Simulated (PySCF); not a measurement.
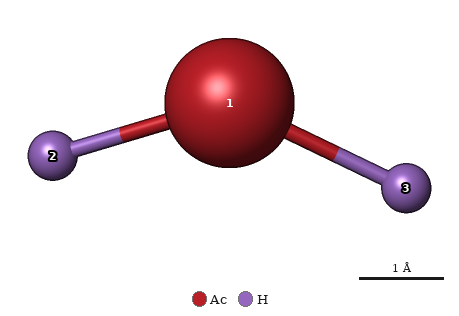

Starting structure of AcH2 (charge +1). Style: ball-and-stick. Shown at a tilt.

Computed with RKS PBE0, Ac Stuttgart RSC 1997 with ECP60, H def2-SVP; non-relativistic Hamiltonian with scalar-relativistic core potentials; density fitting in PySCF.

Input
```
mol = gto.M(atom='''
Ac     0.00000     0.00000    -0.00845
H      2.14500    -0.00000     0.95145
H     -2.14500     0.00000     0.95145''',
    basis={'Ac': 'Stuttgart RSC 1997', 'H': 'def2-SVP'},
    ecp={'Ac': 'Stuttgart RSC 1997'},
    charge=1, spin=0)
mf = dft.RKS(mol, xc='PBE0')
mf.grids.atom_grid = (50, 194)  # f atoms: at least (60, 302), unpruned
mf = mf.density_fit()  # Ac AutoAux, H def2-universal-JKFIT
mf.conv_tol = 1e-08; mf.max_cycle = 55
mf.kernel(dm0)
# quasi-Newton relaxation in Cartesian coordinates to a largest gradient under 0.00045 Eh/bohr, steps kept in the point group
```

Command:
```bash
OMP_NUM_THREADS=2 python run.py
```

Where does the relaxation end?

The largest moves after the best rigid fit, 0.52 Å, are those of H2 and H3. Largest moves by element: H 0.52 Å, Ac 0.23 Å. Some distances before and after: Ac1–H2 2.350 → 2.092 Å. Bond angles that change, for instance: H2–Ac1–H3 131.8° → 103.1°. Over 5 geometry steps the energy falls by 0.645 eV. Largest force component: 1.5 eV/Å at the start, 0.0017 eV/Å at the end. The run took 14 s on 2 threads of Intel(R) Xeon(R) 6975P-C (Granite Rapids) (shared host), peak memory 0.62 GiB.

History of the run:

```json
{"step": "0", "E − E(0), eV": "0.0000", "largest force component, eV/Å": "1.4548"}
{"step": "1", "E − E(0), eV": "-0.2861", "largest force component, eV/Å": "1.1621"}
{"step": "2", "E − E(0), eV": "-0.5975", "largest force component, eV/Å": "0.2357"}
{"step": "3", "E − E(0), eV": "-0.6382", "largest force component, eV/Å": "0.1748"}
{"step": "4", "E − E(0), eV": "-0.6450", "largest force component, eV/Å": "0.0372"}
{"step": "5", "E − E(0), eV": "-0.6452", "largest force component, eV/Å": "0.0017"}
```

Final geometry:

```xyz
3

Ac    0.0000    0.0000   -0.2354
H     1.6385    0.0000    1.0649
H    -1.6385    0.0000    1.0649
```

After the run, drawn alike:

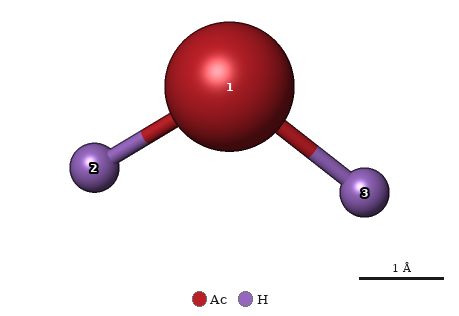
